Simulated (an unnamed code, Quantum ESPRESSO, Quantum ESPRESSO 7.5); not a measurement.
# 1T-CaBr2, 1 layer: response to a perpendicular field

Wanted: polarisability and gap of 1T-CaBr2, 1 layer against a perpendicular field.

Method: plane-wave DFT, PBE, GBRV ultrasoft pseudopotentials (geometry and cross-check by the unnamed code with PAW datasets; geometry under PBE), in Quantum ESPRESSO 7.5.

## Step 1: Starting point

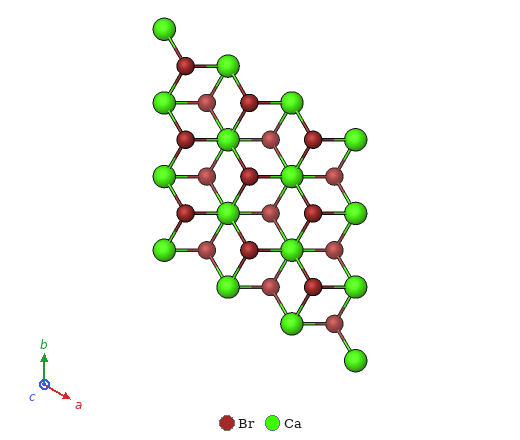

The starting structure, seen from above (bromine red, calcium green). 3×3×1 cells are drawn. Some periodic images of atoms are drawn too.

The cell holds 3 atoms: 2 Br and 1 Ca. Its edges and angles: a = 4.270 Å, b = 4.270 Å, c = 20.024 Å, α = 90.0°, β = 90.0°, γ = 120.0°. It derives from CaBr2. Vacuum lies along c.

As a file:

```cif
data_structure
_symmetry_space_group_name_H-M 'P 1'
_symmetry_Int_Tables_number 1
_cell_length_a 4.2700
_cell_length_b 4.2700
_cell_length_c 20.0239
_cell_angle_alpha 90.000
_cell_angle_beta 90.000
_cell_angle_gamma 120.000
_cell_volume 316.18
loop_
_atom_site_label
_atom_site_type_symbol
_atom_site_fract_x
_atom_site_fract_y
_atom_site_fract_z
_atom_site_occupancy
Br1 Br 0.66667 0.33333 0.42449 1
Ca2 Ca 0.00000 0.00000 0.50000 1
Br3 Br 0.33333 0.66667 0.57551 1
```

This sheet is a model structure: its symmetry is held, and its stability is not tested here.

## Step 2: Relaxation with the unnamed code

A relaxation in the unnamed code fixes the structure of this slab for the runs on it.

input.yaml reads:

```yaml
crystal:
  lattice:
    - [4.27, 0.0, 0.0]
    - [-2.135, 3.6979284742, 0.0]
    - [0.0, 0.0, 20.0239250432]
  atoms:
    - { symbol: Br, position: [0.6666666667, 0.3333333333, 0.4244922003] }
    - { symbol: Ca, position: [0.0, 0.0, 0.5] }
    - { symbol: Br, position: [0.3333333333, 0.6666666667, 0.5755077997] }
kpoints:
  mp_grid: { grid: [6, 6, 1] }
hamiltonian:
  xc: pbe
scf:
  occupations: { method: fermi_dirac, width: 0.05 }
  convergence: { dr2_threshold: 1.0e-08 }
efield:
  axis: 3
  dipole_correction: true
  ramp_position: 0.97
  ramp_width: 0.04
relax:
  f_tol: 0.01
  cell: { fix: [c, alpha, beta] }
output:
  write_potential: true
  write_density: true
  volumetric_format: npy
```

Started as:

```bash
$ dft run input.yaml --threads 4 --pin off --max-ram 8192MiB --backend cpu --events-out ev --progress --plain --runs-dir out
```

Numbers of over 12 decimals in the logs are rounded to 6 here.

The log of the run:

```text
Warning: relax.cell: scf.convergence.dr2_threshold = 1e-8 eV is looser than the 3e-10 eV advised for a relaxation that steers and ends on the stress (1e-10 eV for each atom of the cell: 3). What an SCF threshold leaves in a stress goes as its square root, and in the free energy as the threshold itself, and one threshold admits the most on a small cell: [figures from the program's tests cut] Set scf.convergence.dr2_threshold to 3e-10 eV or tighter. The threshold is an SCF's pass mark: one that does not reach it within its budget of iterations ends unconverged, or closes short of it on a stop that the run arms, and scf.convergence.dr2_threshold's page says what that costs each kind of run
Engine: dft, aarch64-unknown-linux-gnu
Pseudopotentials: kind: paw
Pseudopotential: Br, paw, valence charge 7, recommended cutoff 420 eV (normal), Br.paw
Pseudopotential: Ca, paw, valence charge 10, recommended cutoff 420 eV (normal), Ca.paw
Functional definition: PBE
  parameter kappa = 0.804
  parameter beta = 0.066725
  exchange = pbe_x(kappa = kappa, mu = beta*pi^2/3)
  correlation = pbe_c(beta = beta)
Crystal: 3 atoms, lattice volume = 316.181 Å³
Basis set: ecut = 420 eV, 6181 PW (Γ), exchange–correlation on 60×60×270 points (8 copies of the dense FFT grid, shifted against one another)
Bands: 16, of which v1, the nominal top of the filled ones, is band 12 counted from 1 (11 counted from 0)
Symmetry: 6 space group operations
k-points: 7 of 36 (time reversal used)
Non-local potential: Br, projectors of the file, l = 0: 2, l = 1: 2, l = 2: 2
Non-local potential: Ca, projectors of the file, l = 0: 3, l = 1: 2, l = 2: 2
PAW form: soft (Blöchl's): semilocal exchange-correlation on the pseudo side does not see the compensation charge
PAW one-centre angular grid: Br, 110 points (default); XC on 64 Gauss nodes
PAW one-centre angular grid: Ca, 110 points (default); XC on 64 Gauss nodes
Initial density: superposition of atomic densities (neutral atoms: chi_scale 0, normalization atom), corrected by the library's trained network
Initial wavefunctions: pseudopotential atomic-orbital guess
Functional: x = pbe(κ = 0.804, μ = 0.219515), c = pbe(β = 0.066725)
SCF iter   1: F=—  HF=-7389.409137 eV  |F-HF|=—  |Δ(HF+E_count)|=         —  Δρ=3.50e-4  dr2=1.76e-3  ethr=1.77e-3  p=-0.000 e·Å  D=-6.90e-5 V/Å  ΔV_dip=0.00 eV  dr2_dipole=3.47e-7  V_vac-E_F(+/−)=4.92/4.91 eV  ⟨swp⟩=14.9  Hψ=1107  notcnv=0
efield: sawtooth ramp at fractional position 0.9700 (set: `efield.ramp_position`, or a place that a band, a saddle search or an elastic batch's reference lends), width 0.0400; the density the first Hamiltonian is built on has a dipole p = -0.000 e·Å; the dipole correction subtracts the counter field D = -6.90e-5 V/Å, which shifts the + side's vacuum level by +0.00 eV against the − side's; the planar-averaged density in the ramp window peaks in size at 7.5e-6 e/Å³
preconditioner: auto → Resta (q_TF=auto, 1.775 Å⁻¹)  ε∞=1.7  [insulator: Δε(μ)=5.046 eV  Ē_g=10.026 eV  σ=0.050 eV  W_gap=1.00  n_scr=28 (ndim 8)  ℏωp=8.4 eV  f_vac=0.671  D(μ)=0.00/eV (n_scr^D=0)  ε∞_Penn≈1.7  vacuum switching on, ρ_ref=7.3e-3 e/Å³]
SCF iter   2: F=—  HF=-7389.412138 eV  |F-HF|=—  |Δ(HF+E_count)|=   3.00e-3  Δρ=4.57e-4  dr2=1.90e-3  ethr=7.32e-6  p=0.000 e·Å  D=1.40e-4 V/Å  ΔV_dip=-0.00 eV  dr2_dipole=2.83e-7  V_vac-E_F(+/−)=4.98/4.98 eV  ⟨swp⟩=2.4  Hψ=270  notcnv=0
SCF iter   3: F=—  HF=-7389.411717 eV  |F-HF|=—  |Δ(HF+E_count)|=   4.22e-4  Δρ=2.11e-4  dr2=3.58e-4  ethr=7.32e-6  p=0.000 e·Å  D=4.36e-5 V/Å  ΔV_dip=-0.00 eV  dr2_dipole=2.71e-8  V_vac-E_F(+/−)=4.98/4.98 eV  ⟨swp⟩=2.3  Hψ=142  notcnv=0
SCF iter   4: F=—  HF=-7389.411738 eV  |F-HF|=—  |Δ(HF+E_count)|=   2.11e-5  Δρ=6.77e-5  dr2=3.99e-5  ethr=1.49e-6  p=0.000 e·Å  D=2.37e-6 V/Å  ΔV_dip=-0.00 eV  dr2_dipole=5.33e-10  V_vac-E_F(+/−)=4.99/4.99 eV  ⟨swp⟩=2.7  Hψ=193  notcnv=0
SCF iter   5: F=—  HF=-7389.411747 eV  |F-HF|=—  |Δ(HF+E_count)|=   9.02e-6  Δρ=1.98e-5  dr2=5.61e-6  ethr=1.66e-7  p=-0.000 e·Å  D=-3.97e-5 V/Å  ΔV_dip=0.00 eV  dr2_dipole=2.15e-8  V_vac-E_F(+/−)=4.99/4.99 eV  ⟨swp⟩=2.0  Hψ=146  notcnv=0
SCF iter   6: F=—  HF=-7389.411614 eV  |F-HF|=—  |Δ(HF+E_count)|=   1.33e-4  Δρ=1.16e-5  dr2=1.57e-6  ethr=2.34e-8  p=0.000 e·Å  D=2.24e-5 V/Å  ΔV_dip=-0.00 eV  dr2_dipole=8.39e-9  V_vac-E_F(+/−)=4.99/4.99 eV  ⟨swp⟩=2.4  Hψ=147  notcnv=0
SCF iter   7: F=—  HF=-7389.411613 eV  |F-HF|=—  |Δ(HF+E_count)|=   4.07e-7  Δρ=5.23e-6  dr2=3.24e-7  ethr=6.55e-9  p=-0.000 e·Å  D=-1.16e-5 V/Å  ΔV_dip=0.00 eV  dr2_dipole=1.89e-9  V_vac-E_F(+/−)=4.99/4.99 eV  ⟨swp⟩=2.4  Hψ=150  notcnv=0
SCF iter   8: F=—  HF=-7389.411613 eV  |F-HF|=—  |Δ(HF+E_count)|=   9.34e-8  Δρ=1.00e-6  dr2=1.18e-8  ethr=1.35e-9  p=0.000 e·Å  D=3.59e-7 V/Å  ΔV_dip=-0.00 eV  dr2_dipole=3.51e-12  V_vac-E_F(+/−)=4.99/4.99 eV  ⟨swp⟩=2.0  Hψ=154  notcnv=0
SCF iter   9: F=-7389.411613 eV  HF=-7389.411613 eV  |F-HF|=1.62e-10  |Δ(HF+E_count)|=   3.29e-9  Δρ=1.96e-7  dr2=3.03e-10  ethr=4.17e-11  p=0.000 e·Å  D=1.33e-7 V/Å  ΔV_dip=-0.00 eV  dr2_dipole=5.26e-14  V_vac-E_F(+/−)=4.99/4.99 eV  ⟨swp⟩=9.3  Hψ=741  notcnv=0
SCF 1 converged in 9 iterations: F = -7389.411613 eV  dr2 = 3.03e-10
  greatest PAW one-centre occupation: 0.995 electrons in one spin orbital (limit 2), on the Ca atom at site 1 (counted from 0), in its partial waves of l = 0
relax step   1: F+E_penalty+E_count = -7389.41161306 eV  Δ(F+E_penalty+E_count) = +0.000e0 eV  max|allowed force component| = 2.252e-1 eV/Å  Δτ_max = 0.0000 Å  P = +0.317 GPa  Ω = 316.181 Å³  fix = [c, alpha, beta]  reactions: c +0.345 GPa  (9 SCF iters, accepted)
Crystal: 3 atoms, lattice volume = 315.931 Å³
Basis set: ecut = 420 eV, 6169 PW (Γ), exchange–correlation on 60×60×270 points (8 copies of the dense FFT grid, shifted against one another)
Initial density: handed on by an earlier stage of this run
Initial wavefunctions: those handed on with the density
iter 1 solved again at ethr=9.86e-5 eV; its pass at ethr=3.10e-3 eV (dr2=2.37e-2 eV) is discarded
SCF iter   1: F=—  HF=-7389.426681 eV  |F-HF|=—  |Δ(HF+E_count)|=         —  Δρ=1.40e-3  dr2=2.33e-2  ethr=9.86e-5  p=0.000 e·Å  D=2.08e-7 V/Å  ΔV_dip=-0.00 eV  dr2_dipole=6.71e-13  V_vac-E_F(+/−)=5.01/5.01 eV  ⟨swp⟩=1.9  Hψ=849  notcnv=0
[...]
preconditioner: auto → Resta (q_TF=auto, 1.774 Å⁻¹)  ε∞=1.7  [insulator: Δε(μ)=4.991 eV  Ē_g=9.900 eV  σ=0.050 eV  W_gap=1.00  n_scr=28 (ndim 8)  ℏωp=8.3 eV  f_vac=0.665  D(μ)=0.00/eV (n_scr^D=0)  ε∞_Penn≈1.7  vacuum switching on, ρ_ref=7.1e-3 e/Å³]
SCF iter   2: F=—  HF=-7389.424451 eV  |F-HF|=—  |Δ(HF+E_count)|=   7.69e-4  Δρ=2.16e-4  dr2=1.52e-4  ethr=1.22e-5  p=0.000 e·Å  D=4.23e-7 V/Å  ΔV_dip=-0.00 eV  dr2_dipole=8.99e-13  V_vac-E_F(+/−)=5.07/5.07 eV  ⟨swp⟩=2.0  Hψ=162  notcnv=0
SCF iter   3: F=—  HF=-7389.424426 eV  |F-HF|=—  |Δ(HF+E_count)|=   2.46e-5  Δρ=9.57e-5  dr2=3.41e-5  ethr=6.32e-7  p=0.000 e·Å  D=9.83e-8 V/Å  ΔV_dip=-0.00 eV  dr2_dipole=2.71e-13  V_vac-E_F(+/−)=5.07/5.07 eV  ⟨swp⟩=2.0  Hψ=170  notcnv=0
SCF iter   4: F=—  HF=-7389.424445 eV  |F-HF|=—  |Δ(HF+E_count)|=   1.85e-5  Δρ=1.24e-5  dr2=5.13e-7  ethr=1.42e-7  p=0.000 e·Å  D=4.95e-7 V/Å  ΔV_dip=-0.00 eV  dr2_dipole=8.38e-13  V_vac-E_F(+/−)=5.07/5.07 eV  ⟨swp⟩=2.4  Hψ=176  notcnv=0
SCF iter   5: F=—  HF=-7389.424315 eV  |F-HF|=—  |Δ(HF+E_count)|=   1.30e-4  Δρ=2.30e-6  dr2=1.82e-8  ethr=2.14e-9  p=-0.000 e·Å  D=-9.26e-8 V/Å  ΔV_dip=0.00 eV  dr2_dipole=1.62e-12  V_vac-E_F(+/−)=5.07/5.07 eV  ⟨swp⟩=2.3  Hψ=177  notcnv=0
SCF iter   6: F=-7389.424315 eV  HF=-7389.424315 eV  |F-HF|=5.20e-10  |Δ(HF+E_count)|=   1.18e-8  Δρ=5.08e-7  dr2=7.19e-10  ethr=4.17e-11  p=0.000 e·Å  D=5.51e-7 V/Å  ΔV_dip=-0.00 eV  dr2_dipole=1.34e-12  V_vac-E_F(+/−)=5.07/5.07 eV  ⟨swp⟩=9.0  Hψ=713  notcnv=0
SCF 3 converged in 6 iterations: F = -7389.424315 eV  dr2 = 7.19e-10
relax step   3: F+E_penalty+E_count = -7389.42431530 eV  Δ(F+E_penalty+E_count) = -4.174e-3 eV  max|allowed force component| = 2.231e-3 eV/Å  Δτ_max = 0.0348 Å  P = +0.021 GPa  Ω = 317.206 Å³  energy of the carried Pulay correction = -1.734e-5 eV  fix = [c, alpha, beta]  reactions: c -0.003 GPa  (6 SCF iters, accepted)
Initial wavefunctions: pseudopotential atomic-orbital guess (no wavefunctions were taken with the density)
iter 1 solved again at ethr=1.49e-5 eV; its pass at ethr=3.10e-3 eV (dr2=3.58e-3 eV) is discarded
SCF iter   1: F=—  HF=-7389.424435 eV  |F-HF|=—  |Δ(HF+E_count)|=         —  Δρ=3.95e-6  dr2=1.80e-8  ethr=1.49e-5  p=0.000 e·Å  D=5.51e-7 V/Å  ΔV_dip=-0.00 eV  dr2_dipole=1.56e-12  V_vac-E_F(+/−)=5.07/5.07 eV  ⟨swp⟩=3.1  Hψ=1321  notcnv=0
efield: sawtooth ramp at fractional position 0.9700 (set: `efield.ramp_position`, or a place that a band, a saddle search or an elastic batch's reference lends), width 0.0400; the density the first Hamiltonian is built on has a dipole p = 0.000 e·Å; the dipole correction subtracts the counter field D = 5.51e-7 V/Å, which shifts the + side's vacuum level by -0.00 eV against the − side's; the planar-averaged density in the ramp window peaks in size at 7.1e-8 e/Å³
eigensolver tolerance schedule: the retry pair's looser diagonalisation over-reported the residual by 199156.91 of it (diagonalisation noise at an unbounded share of the residual, at the tolerance the schedule requests for it); recorded, not acted on — ethr = c·dr2/N_el stays at c = 1.0e-1
preconditioner: auto → Resta (q_TF=auto, 1.774 Å⁻¹)  ε∞=1.7  [insulator: Δε(μ)=5.023 eV  Ē_g=9.933 eV  σ=0.050 eV  W_gap=1.00  n_scr=28 (ndim 8)  ℏωp=8.3 eV  f_vac=0.665  D(μ)=0.00/eV (n_scr^D=0)  ε∞_Penn≈1.7  vacuum switching on, ρ_ref=7.2e-3 e/Å³]
SCF iter   2: F=—  HF=-7389.424332 eV  |F-HF|=—  |Δ(HF+E_count)|=   1.03e-4  Δρ=2.12e-6  dr2=6.33e-9  ethr=4.17e-11  p=0.000 e·Å  D=1.14e-7 V/Å  ΔV_dip=-0.00 eV  dr2_dipole=1.26e-14  V_vac-E_F(+/−)=5.07/5.07 eV  ⟨swp⟩=10.4  Hψ=1088  notcnv=0
SCF iter   3: F=-7389.424333 eV  HF=-7389.424332 eV  |F-HF|=7.38e-7  |Δ(HF+E_count)|=   3.00e-7  Δρ=1.41e-6  dr2=2.38e-9  ethr=2.64e-11  p=0.000 e·Å  D=1.64e-7 V/Å  ΔV_dip=-0.00 eV  dr2_dipole=9.60e-18  V_vac-E_F(+/−)=5.07/5.07 eV  ⟨swp⟩=6.1  Hψ=628  notcnv=0
SCF 4 converged in 3 iterations: F = -7389.424333 eV  dr2 = 2.38e-9
relax step   4: F+E_penalty+E_count = -7389.42433323 eV  Δ(F+E_penalty+E_count) = -1.793e-5 eV  max|allowed force component| = 2.223e-3 eV/Å  Δτ_max = 0.0000 Å  P = +0.021 GPa  Ω = 317.206 Å³  fix = [c, alpha, beta]  reactions: c -0.004 GPa  stress off target by 3.28e-2 GPa on what of the cell is left free  SCF on the basis re-selected at this cell (its energy is not comparable with the rows above)  (3 SCF iters)
basis re-selected at this cell: Δ(F+E_penalty+E_count) = -1.793e-5 eV, ΔP = -0.000 GPa vs the last step (what re-selecting the basis moved, of the pressure what is left beyond the Pulay correction that the steps carried, after the strain that the cell walked since its last selection, with what the two solves' SCF thresholds leave and, on support functions, any second-order correction that the steps lacked; it is no m [...]
WARN: The input density's exchange-correlation potential varies sharply where the density is thin. Do not read a vacuum level from v_tot or v_xc, or from such a field of the output density. On a cell that repeats whose density bears no net charge and no dipole along the vacuum's axis use v_es (v_loc + v_h of the components); under efield.dipole_correction with no amplitude use v_es + v_field, which holds any external [...]
SCF converged after 3 iterations
Free energy (F): -7389.424333 eV
Harris-Foulkes:  -7389.424332 eV  (|F-HF|=7.38e-7)
Internal energy: -7389.424333 eV  (E = F + TS)
E sigma→0 (E₀):  -7389.424333 eV
Fermi energy:    -2.153278 eV
Dipole field:    D = 0.000000 V/Å  (p = 0.000000 e·Å, saw-weighted, corrected)
Work function:   Φ+ = 5.0735 eV   Φ− = 5.0735 eV
Levels:          The Fermi level and band energies are counted from a zero that moves with the ramp; work functions are not
--- Per-component energies (eV) ---
  E_band       = -368.519652
  E_kinetic    = 544.732746
  E_local      = -7795.163534  (includes V_loc(G=0)·N_el)
  E_nonlocal   = 204.005020
  E_hartree    = 3572.413960
  E_xc         = -667.063486
  E_vxc        = -379.290012  (∫ρ·V_xc dr)
  E_paw        = -5351.530230  (= ΣΔE_a)
  E_vpaw       = -87.633156  (= ΣTr[D̂ρ^β])
  E_aug_tail   = -0.000006  (compensation charges beyond the density's cutoff)
  E_efield     = 0.000000  (sawtooth field / dipole correction)
  E_vefield    = -0.000001  (∫n·V_field dr)
  E_ewald      = 2103.181197
  E_smearing   = -0.000000  (= −TS)
  E_closure    = 0.000000  (closes the sum)
  Σ components = -7389.424333   (vs F -7389.424333, Δ=0.00e0)
--- Forces (eV/Å), atoms counted from 1 ---
  atom   1  Br     0.00000000    -0.00000000     0.00222310
  atom   2  Ca     0.00000000     0.00000000    -0.00000315
  atom   3  Br    -0.00000000     0.00000000    -0.00221960
  max |Σ_I F_I| component: 3.53e-7 eV/Å
--- Stress (GPa, compression-positive) ---
        0.032776      -0.000000      -0.000000
       -0.000000       0.032776      -0.000000
       -0.000000      -0.000000      -0.003548
  P = ⅓ Tr σ = 0.0207 GPa (0.207 kbar)
--- Band table (eV; the first three rows and the last of 7) ---
  k-point 0: bands = [... 8 lower, -5.3896, -4.8114, -4.6923, -4.6923, 0.5874, 1.0349, 1.0349, 1.4804]
  k-point 1: bands = [... 8 lower, -5.3841, -5.1305, -4.8228, -4.6974, 0.7689, 1.2956, 1.3324, 1.5264]
  k-point 2: bands = [... 8 lower, -5.4355, -5.3577, -5.0776, -4.8342, 0.4694, 1.7149, 1.7959, 2.0269]
  k-point 6: bands = [... 8 lower, -6.0358, -5.4088, -5.1582, -5.1582, 1.3087, 1.4867, 1.4867, 2.5001]
--- Relaxed structure (3 steps of the walk, 3 accepted, 1 SCFs on fresh bases) ---
  F+E_penalty+E_count = -7389.42433323 eV   max|allowed force component| = 2.223e-3 eV/Å   (the final SCF, on the basis selected at the relaxed cell)
  cell:  # Å, volume = 317.2055 Å³
    - [4.276913, 0.0, 0]
    - [-2.138457, 3.703916, 0]
    - [0, 0, 20.0239250432]
  atoms:
    - { symbol: Br, position: [0.666667, 0.333333, 0.421853] }
    - { symbol: Ca, position: [0, 0, 0.500000] }
    - { symbol: Br, position: [0.333333, 0.666667, 0.578147] }
```

Wall time 3.4 s (4 threads of Arm Neoverse V2, shared host); peak memory 0.39 GiB.

Relaxation path:

```csv
step,energy less that of the first step (eV),largest force component (eV/Å),pressure (GPa),volume (Å³)
1,0.0000,0.2252,0.32,316.18
2,-0.0085,0.1217,-0.11,315.93
3,-0.0127,0.0022,0.02,317.21
4*,-0.0127,0.0022,0.02,317.21
```

Relaxation steps marked * repeat the geometry before them on a plane-wave basis chosen anew for their cell, so energy and pressure can jump there.

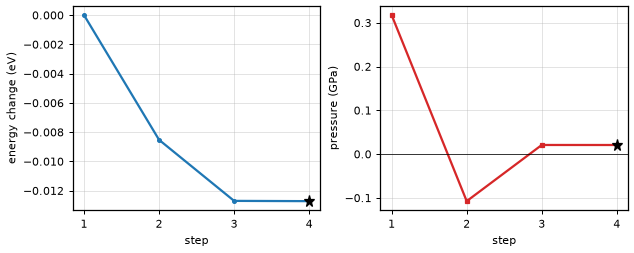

Energy and pressure along the relaxation. Stars mark steps on a basis chosen anew.

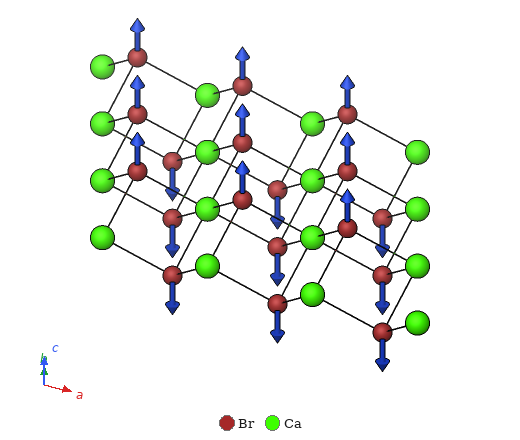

Displacements in the relaxation, exaggerated, measured against the changing cell; the longest in the cell stands for 0.05 Å. 3×3×1 cells are drawn. Some periodic images of atoms are drawn too.

```csv
cell as run,before,after,change
a (Å),4.270,4.277,+0.2 %
b (Å),4.270,4.277,+0.2 %
```

The atoms that moved most (Å, along periodic axes as changes of fractional coordinates times the final cell, across vacuum about the mean position):

```csv
atom,dx,dy,dz,length
Br1,0.000,0.000,-0.053,0.053
Br3,0.000,0.000,0.053,0.053
```

The relaxed structure:

```cif
data_structure
_symmetry_space_group_name_H-M 'P 1'
_symmetry_Int_Tables_number 1
_cell_length_a 4.2769
_cell_length_b 4.2769
_cell_length_c 20.0239
_cell_angle_alpha 90.000
_cell_angle_beta 90.000
_cell_angle_gamma 120.000
_cell_volume 317.21
loop_
_atom_site_label
_atom_site_type_symbol
_atom_site_fract_x
_atom_site_fract_y
_atom_site_fract_z
_atom_site_occupancy
Br1 Br 0.66667 0.33333 0.42185 1
Ca2 Ca 0.00000 0.00000 0.50000 1
Br3 Br 0.33333 0.66667 0.57815 1
```

Numbers from this step:

```
free energy                                                      : -7389.4243 eV
Fermi energy                                                     : -2.153 eV
gap by band count                                                : 5.023 eV
symmetry operations                                              : 6
dipole along the normal                                          : 2.82e-7 e·Å
vacuum level at the upper face over a Fermi level inside the gap : 5.073 eV
vacuum level at the lower face over a Fermi level inside the gap : 5.073 eV
```

(Continued in part 2 of 6.)

[Logs are printed without paths, hosts, clocks, repeated set-up lines and the standing remarks that a program may print on its own settings, such as how far it seeks lower states.]

[Hosts, paths, dates, database ids (printed as entryN), source tags and the programs' standing remarks are cut or masked in the printed files.]

[Maps of the electrostatic potential energy from the unnamed code leave out the sawtooth potential of an applied field or a dipole correction, so their vacuum need not be flat; planar profiles and work functions include it.]
